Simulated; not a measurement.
## Geometry relaxation, with input and output: Ti8CuNi7 (part 1 of 3)

System: Ti8CuNi7 (Cm, 16 atoms in the cell).
Method: DFT PBEsol, scalar-relativistic, plane waves, PAW, no spin polarisation.

The structure was built on a prototype by a generator; it need not be a known phase. Figures and captions count atoms from 1; the log counts them from 0 in places.

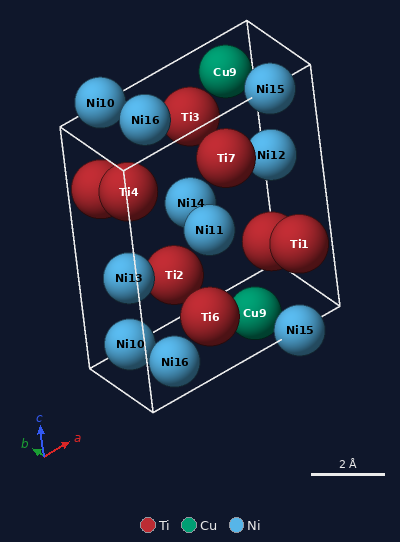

*The structure as given in the input (spheres-only view of the cell of the calculation, seen slightly off an axis; atoms are numbered from 1 in the order of the input).*

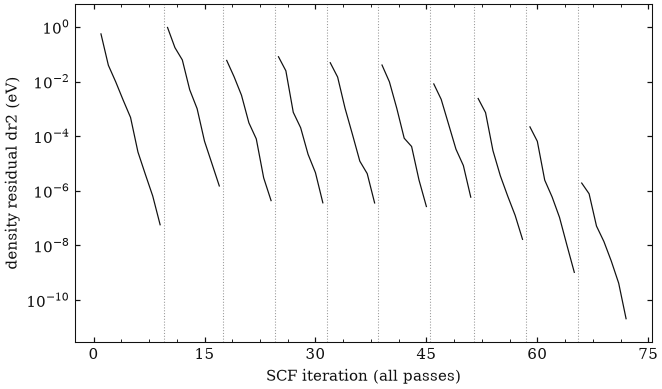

*Convergence of the self-consistent field: density residual dr2 against the SCF iteration. The dotted lines part the SCF passes of the relaxation: geometry steps, rejected trials and re-solves on a re-selected basis.*

The 10 passes take 6 to 9 iterations each, 72 in all.

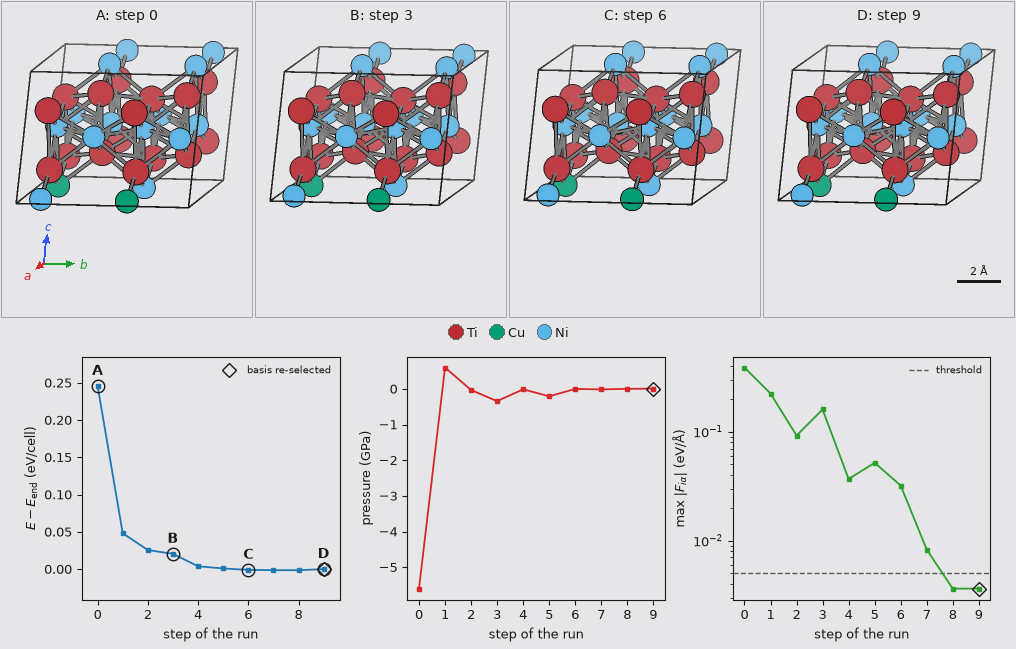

*Frames of the relaxation (ball-and-stick view of the cell 2 times as large as that of the calculation, set on its symmetry axes, seen slightly off an axis) above the curves, on which the letters mark them (the first geometry is step 0 here and step 1 in the log).*

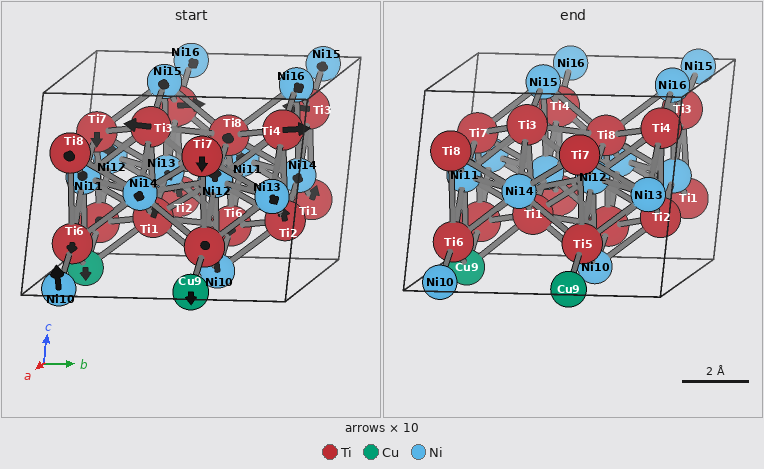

*Before (left) and after (right) the relaxation, at one scale (ball-and-stick view of the cell 2 times as large as that of the calculation, set on its symmetry axes, seen slightly off an axis). The black arrows give the displacements (without the part carried along by the change of the cell), magnified 10 times.*

Over 8 geometry steps the energy falls by 0.247 eV per cell of the calculation. Largest force component: 0.39 eV/Å at the start, 0.0036 eV/Å at the end. Pressure: −5.60 GPa at the start and 0.01 GPa at the end. The largest move relative to the cell is that of Ni10, 0.094 Å. By element the largest moves are Ni 0.094 Å, Ti 0.088 Å, Cu 0.043 Å. The volume changes by −3.1 %, with a 9.357 → 9.322 Å (−0.4 %), b 8.232 → 8.012 Å (−2.7 %), c 6.917 → 6.815 Å (−1.5 %), β 124.1° → 122.9°. Distances before and after: Ti3–Ni11 2.606 → 2.489 Å, Cu9–Ni12 2.891 → 2.802 Å, Ni11–Ni13 2.619 → 2.531 Å, Ti3–Ti7 2.994 → 2.907 Å. The space group stays Cm (No. 8). A last SCF at the same geometry on a re-selected plane-wave basis shifts the energy by +1.5 meV per cell of the calculation. (Atoms are counted from 1 in the order of the input.)

The input and output of the run follow.

Input:
```yaml
crystal:
  lattice:
    - [0.64611492, 4.11601187, -4.6337234]
    - [0.64611492, -4.11601187, -4.6337234]
    - [-5.13506644, 0.0, -4.6337234]
  atoms:
    - { symbol: Ti, position: [0.868625, 0.118625, 0.29435] }
    - { symbol: Ti, position: [0.368625, 0.618625, 0.29435] }
    - { symbol: Ti, position: [0.618625, 0.868625, 0.79435] }
    - { symbol: Ti, position: [0.118625, 0.368625, 0.79435] }
    - { symbol: Ti, position: [0.881375, 0.631375, 0.20565] }
    - { symbol: Ti, position: [0.381375, 0.131375, 0.20565] }
    - { symbol: Ti, position: [0.631375, 0.381375, 0.70565] }
    - { symbol: Ti, position: [0.131375, 0.881375, 0.70565] }
    - { symbol: Cu, position: [0.702725, 0.452725, 0.01935] }
    - { symbol: Ni, position: [0.202725, 0.952725, 0.01935] }
    - { symbol: Ni, position: [0.452725, 0.202725, 0.51935] }
    - { symbol: Ni, position: [0.952725, 0.702725, 0.51935] }
    - { symbol: Ni, position: [0.047275, 0.297275, 0.48065] }
    - { symbol: Ni, position: [0.547275, 0.797275, 0.48065] }
    - { symbol: Ni, position: [0.797275, 0.047275, 0.98065] }
    - { symbol: Ni, position: [0.297275, 0.547275, 0.98065] }
basis:
  ecutwfc: 420
kpoints:
  mp_grid: { grid: [6, 6, 6] }
hamiltonian:
  xc: pbesol
scf:
  occupations: { method: gaussian, width: 0.1 }
output:
  forces: true
  stress: true
  eigenvalues: true
relax:
  adjacent_minimum: "off"
  f_tol: 0.005
  max_steps: 80
  cell: { stress_tol: 0.05 }
```

Launch command:
```bash
dft run input.yaml --threads 4 --pin off --max-ram 10240MiB --backend cpu --events-out ev --progress --plain --runs-dir out
```

Log:
```
Engine: dft, aarch64-unknown-linux-gnu
Pseudopotentials: kind: paw
Pseudopotential: Ti, paw, valence charge 12, recommended cutoff 420 eV (normal), Ti.paw
Pseudopotential: Cu, paw, valence charge 19, recommended cutoff 420 eV (normal), Cu.paw
Pseudopotential: Ni, paw, valence charge 18, recommended cutoff 420 eV (normal), Ni.paw
Functional definition: PBEsol
  exchange = pbesol_x
  correlation = pbesol_c
Crystal: 16 atoms, lattice volume = 220.523 Å³
Basis set: ecut = 420 eV, 4299 PW (Γ), exchange–correlation on 90×90×96 points (8 copies of the dense FFT grid, shifted against one another)
Bands: 145, of which v1, the nominal top of the filled ones, is band 121 counted from 1 (120 counted from 0)
Symmetry: 2 space group operations
Space group: Cm (ITA 8), of the structure as read, at distance tolerance 6.0e-5 Å
k-points: 68 of 216 (time reversal used)
Non-local potential: Ti, projectors of the file, l = 0: 3, l = 1: 2, l = 2: 3, l = 3: 1
Non-local potential: Cu, projectors of the file, l = 0: 3, l = 1: 2, l = 2: 3, l = 3: 1
Non-local potential: Ni, projectors of the file, l = 0: 3, l = 1: 2, l = 2: 3, l = 3: 1
PAW form: soft (Blöchl's): semilocal exchange-correlation on the pseudo side does not see the compensation charge
PAW frozen core: Ti, regenerated for the run's functional, and the local potential with it (the file was generated under x = pbe(κ = 0.804, μ = 0.2195149727645171), c = pbe(β = 0.06672455060314922))
PAW frozen core: Cu, regenerated for the run's functional, and the local potential with it (the file was generated under x = pbe(κ = 0.804, μ = 0.2195149727645171), c = pbe(β = 0.06672455060314922))
PAW frozen core: Ni, regenerated for the run's functional, and the local potential with it (the file was generated under x = pbe(κ = 0.804, μ = 0.2195149727645171), c = pbe(β = 0.06672455060314922))
PAW one-centre angular grid: Ti, 590 points (default); XC on 64 Gauss nodes
PAW one-centre angular grid: Cu, 590 points (default); XC on 64 Gauss nodes
PAW one-centre angular grid: Ni, 590 points (default); XC on 64 Gauss nodes
Initial density: superposition of atomic densities (neutral atoms: chi_scale 0, normalization atom), corrected by the library's trained network
Initial wavefunctions: pseudopotential atomic-orbital guess
Functional: x = pbesol(κ = 0.804, μ = 0.12345679012345678), c = pbesol(β = 0.046)
SCF iter   1: F=—  HF=-67020.583714 eV  |F-HF|=—  |Δ(HF+E_count)|=         —  Δρ=2.07e-2  dr2=5.56e-1  ethr=1.77e-3  ⟨swp⟩=4.6  Hψ=29853  notcnv=0
preconditioner: auto → Kerker (q_TF=auto, 2.769 Å⁻¹)  [metal: Δε(μ)=0.004 eV  Ē_g=3.831 eV  σ=0.100 eV  W_gap=0.03  n_scr=74 (ndim 8)  ℏωp=26.6 eV  f_vac=0.000  D(μ)=12.60/eV (n_scr^D=124)]
SCF iter   2: F=—  HF=-67020.485633 eV  |F-HF|=—  |Δ(HF+E_count)|=   9.81e-2  Δρ=4.12e-3  dr2=3.95e-2  ethr=2.31e-4  ⟨swp⟩=2.0  Hψ=15578  notcnv=0  defer=818
SCF iter   3: F=—  HF=-67020.478054 eV  |F-HF|=—  |Δ(HF+E_count)|=   7.58e-3  Δρ=1.91e-3  dr2=9.68e-3  ethr=1.64e-5  ⟨swp⟩=2.0  Hψ=16539  notcnv=0  defer=818
SCF iter   4: F=—  HF=-67020.476438 eV  |F-HF|=—  |Δ(HF+E_count)|=   1.62e-3  Δρ=9.87e-4  dr2=2.10e-3  ethr=4.02e-6  ⟨swp⟩=2.0  Hψ=13345  notcnv=0  defer=818
SCF iter   5: F=—  HF=-67020.476155 eV  |F-HF|=—  |Δ(HF+E_count)|=   2.83e-4  Δρ=4.16e-4  dr2=4.86e-4  ethr=8.72e-7  ⟨swp⟩=2.0  Hψ=17077  notcnv=0  defer=818
SCF iter   6: F=—  HF=-67020.476081 eV  |F-HF|=—  |Δ(HF+E_count)|=   7.34e-5  Δρ=1.02e-4  dr2=2.64e-5  ethr=2.01e-7  ⟨swp⟩=2.0  Hψ=12807  notcnv=0  defer=818
SCF iter   7: F=—  HF=-67020.475837 eV  |F-HF|=—  |Δ(HF+E_count)|=   2.44e-4  Δρ=4.83e-5  dr2=4.03e-6  ethr=1.09e-8  ⟨swp⟩=2.0  Hψ=16607  notcnv=0  defer=818
SCF iter   8: F=—  HF=-67020.475837 eV  |F-HF|=—  |Δ(HF+E_count)|=   3.89e-8  Δρ=2.00e-5  dr2=6.46e-7  ethr=1.67e-9  ⟨swp⟩=2.0  Hψ=12735  notcnv=0  defer=818
SCF iter   9: F=-67020.475837 eV  HF=-67020.475837 eV  |F-HF|=3.90e-8  |Δ(HF+E_count)|=   7.09e-8  Δρ=5.38e-6  dr2=5.74e-8  ethr=4.15e-11  ⟨swp⟩=7.8  Hψ=43054  notcnv=0
SCF 1 converged in 9 iterations: F = -67020.475837 eV  dr2 = 5.74e-8
  greatest PAW one-centre occupation: 1.000 electrons in one spin orbital (limit 2), on the Ni atom at site 13 (counted from 0), in its partial waves of l = 1
relax step   1: F+E_penalty+E_count = -67020.47583719 eV  Δ(F+E_penalty+E_count) = +0.000e0 eV  max|allowed force component| = 3.876e-1 eV/Å  Δτ_max = 0.0000 Å  P = -5.602 GPa  Ω = 220.523 Å³  (9 SCF iters, dr2 threshold 1.00e-7 eV, accepted)
Crystal: 16 atoms, lattice volume = 211.421 Å³
Basis set: ecut = 420 eV, 4135 PW (Γ), exchange–correlation on 90×90×96 points (8 copies of the dense FFT grid, shifted against one another)
Initial density: handed on by an earlier stage of this run
Initial wavefunctions: those handed on with the density
iter 1 solved again at ethr=3.95e-4 eV; its pass at ethr=3.10e-3 eV (dr2=9.52e-1 eV) is discarded
SCF iter   1: F=—  HF=-67020.774247 eV  |F-HF|=—  |Δ(HF+E_count)|=         —  Δρ=2.01e-2  dr2=9.56e-1  ethr=3.95e-4  ⟨swp⟩=1.0  Hψ=44788  notcnv=0
preconditioner: auto → Kerker (q_TF=auto, 2.788 Å⁻¹)  [metal: Δε(μ)=0.008 eV  Ē_g=3.900 eV  σ=0.100 eV  W_gap=0.05  n_scr=74 (ndim 8)  ℏωp=27.1 eV  f_vac=0.000  D(μ)=14.50/eV (n_scr^D=158)]
SCF iter   2: F=—  HF=-67020.703489 eV  |F-HF|=—  |Δ(HF+E_count)|=   7.08e-2  Δρ=5.90e-3  dr2=1.75e-1  ethr=3.95e-4  ⟨swp⟩=2.0  Hψ=14219  notcnv=0
SCF iter   3: F=—  HF=-67020.681452 eV  |F-HF|=—  |Δ(HF+E_count)|=   2.20e-2  Δρ=3.61e-3  dr2=6.20e-2  ethr=7.26e-5  ⟨swp⟩=2.0  Hψ=10397  notcnv=0
SCF iter   4: F=—  HF=-67020.674366 eV  |F-HF|=—  |Δ(HF+E_count)|=   7.09e-3  Δρ=9.98e-4  dr2=5.00e-3  ethr=2.57e-5  ⟨swp⟩=2.0  Hψ=12544  notcnv=0
SCF iter   5: F=—  HF=-67020.673764 eV  |F-HF|=—  |Δ(HF+E_count)|=   6.02e-4  Δρ=7.23e-4  dr2=1.02e-3  ethr=2.08e-6  ⟨swp⟩=2.0  Hψ=19174  notcnv=0  defer=2
SCF iter   6: F=—  HF=-67020.673403 eV  |F-HF|=—  |Δ(HF+E_count)|=   3.61e-4  Δρ=2.12e-4  dr2=6.57e-5  ethr=4.23e-7  ⟨swp⟩=2.0  Hψ=12730  notcnv=0  defer=2
SCF iter   7: F=—  HF=-67020.673407 eV  |F-HF|=—  |Δ(HF+E_count)|=   4.56e-6  Δρ=6.55e-5  dr2=1.00e-5  ethr=2.73e-8  ⟨swp⟩=2.0  Hψ=17445  notcnv=0  defer=2
SCF iter   8: F=-67020.673405 eV  HF=-67020.673406 eV  |F-HF|=1.41e-6  |Δ(HF+E_count)|=   1.09e-6  Δρ=2.77e-5  dr2=1.51e-6  ethr=6.64e-10  ⟨swp⟩=7.8  Hψ=45237  notcnv=0
SCF 2 converged in 8 iterations: F = -67020.673405 eV  dr2 = 1.51e-6
[... from here on the iterations of each SCF are left out, up to the last one ...]
relax step   2: F+E_penalty+E_count = -67020.67340493 eV  Δ(F+E_penalty+E_count) = -1.976e-1 eV  max|allowed force component| = 2.237e-1 eV/Å  Δτ_max = 0.0643 Å  P = +0.597 GPa  Ω = 211.421 Å³  energy of the carried Pulay correction = +1.895e-3 eV  (8 SCF iters, dr2 threshold 1.60e-6 eV, accepted)
Crystal: 16 atoms, lattice volume = 212.666 Å³
Basis set: ecut = 420 eV, 4185 PW (Γ), exchange–correlation on 90×90×96 points (8 copies of the dense FFT grid, shifted against one another)
preconditioner: auto → Kerker (q_TF=auto, 2.786 Å⁻¹)  [metal: Δε(μ)=0.002 eV  Ē_g=3.969 eV  σ=0.100 eV  W_gap=0.01  n_scr=74 (ndim 8)  ℏωp=27.1 eV  f_vac=0.000  D(μ)=13.53/eV (n_scr^D=144)]
SCF 3 converged in 7 iterations: F = -67020.695937 eV  dr2 = 4.40e-7
relax step   3: F+E_penalty+E_count = -67020.69593675 eV  Δ(F+E_penalty+E_count) = -2.253e-2 eV  max|allowed force component| = 9.215e-2 eV/Å  Δτ_max = 0.0231 Å  P = -0.032 GPa  Ω = 212.666 Å³  energy of the carried Pulay correction = +1.631e-3 eV  (7 SCF iters, dr2 threshold 1.60e-6 eV, accepted)
Crystal: 16 atoms, lattice volume = 213.492 Å³
Basis set: ecut = 420 eV, 4191 PW (Γ), exchange–correlation on 90×90×96 points (8 copies of the dense FFT grid, shifted against one another)
preconditioner: auto → Kerker (q_TF=auto, 2.784 Å⁻¹)  [metal: Δε(μ)=0.007 eV  Ē_g=3.938 eV  σ=0.100 eV  W_gap=0.04  n_scr=74 (ndim 8)  ℏωp=27.0 eV  f_vac=0.000  D(μ)=12.48/eV (n_scr^D=126)]
SCF 4 converged in 7 iterations: F = -67020.701079 eV  dr2 = 3.65e-7
relax step   4: F+E_penalty+E_count = -67020.70107885 eV  Δ(F+E_penalty+E_count) = -5.142e-3 eV  max|allowed force component| = 1.597e-1 eV/Å  Δτ_max = 0.0650 Å  P = -0.345 GPa  Ω = 213.492 Å³  energy of the carried Pulay correction = +1.457e-3 eV  (7 SCF iters, dr2 threshold 5.86e-7 eV, accepted)
Crystal: 16 atoms, lattice volume = 213.418 Å³
Basis set: ecut = 420 eV, 4183 PW (Γ), exchange–correlation on 90×90×96 points (8 copies of the dense FFT grid, shifted against one another)
preconditioner: auto → Kerker (q_TF=auto, 2.784 Å⁻¹)  [metal: Δε(μ)=0.005 eV  Ē_g=3.970 eV  σ=0.100 eV  W_gap=0.03  n_scr=76 (ndim 8)  ℏωp=27.0 eV  f_vac=0.000  D(μ)=11.31/eV (n_scr^D=100)]
SCF 5 converged in 7 iterations: F = -67020.717721 eV  dr2 = 3.61e-7
relax step   5: F+E_penalty+E_count = -67020.71772132 eV  Δ(F+E_penalty+E_count) = -1.664e-2 eV  max|allowed force component| = 3.678e-2 eV/Å  Δτ_max = 0.0232 Å  P = -0.013 GPa  Ω = 213.418 Å³  energy of the carried Pulay correction = +1.472e-3 eV  (7 SCF iters, dr2 threshold 1.59e-6 eV, accepted)
Crystal: 16 atoms, lattice volume = 213.987 Å³
Basis set: ecut = 420 eV, 4193 PW (Γ), exchange–correlation on 90×90×96 points (8 copies of the dense FFT grid, shifted against one another)
preconditioner: auto → Kerker (q_TF=auto, 2.783 Å⁻¹)  [metal: Δε(μ)=0.004 eV  Ē_g=3.960 eV  σ=0.100 eV  W_gap=0.02  n_scr=76 (ndim 8)  ℏωp=27.0 eV  f_vac=0.000  D(μ)=10.83/eV (n_scr^D=96)]
SCF 6 converged in 7 iterations: F = -67020.720659 eV  dr2 = 2.67e-7
relax step   6: F+E_penalty+E_count = -67020.72065930 eV  Δ(F+E_penalty+E_count) = -2.938e-3 eV  max|allowed force component| = 5.178e-2 eV/Å  Δτ_max = 0.0248 Å  P = -0.209 GPa  Ω = 213.987 Å³  energy of the carried Pulay correction = +1.353e-3 eV  (7 SCF iters, dr2 threshold 4.46e-7 eV, accepted)
Crystal: 16 atoms, lattice volume = 213.769 Å³
Basis set: ecut = 420 eV, 4189 PW (Γ), exchange–correlation on 90×90×96 points (8 copies of the dense FFT grid, shifted against one another)
preconditioner: auto → Kerker (q_TF=auto, 2.783 Å⁻¹)  [metal: Δε(μ)=0.002 eV  Ē_g=3.952 eV  σ=0.100 eV  W_gap=0.01  n_scr=76 (ndim 8)  ℏωp=27.0 eV  f_vac=0.000  D(μ)=10.80/eV (n_scr^D=96)]
SCF 7 converged in 6 iterations: F = -67020.722562 eV  dr2 = 5.87e-7
```

Timing: the PBEsol cell relaxation behind this (16 atoms in its input) took 17 min of wall time on 4 threads of Arm Neoverse V1, with a peak memory of 2 GiB. The host was shared, so the time is rough. The program was a development build.
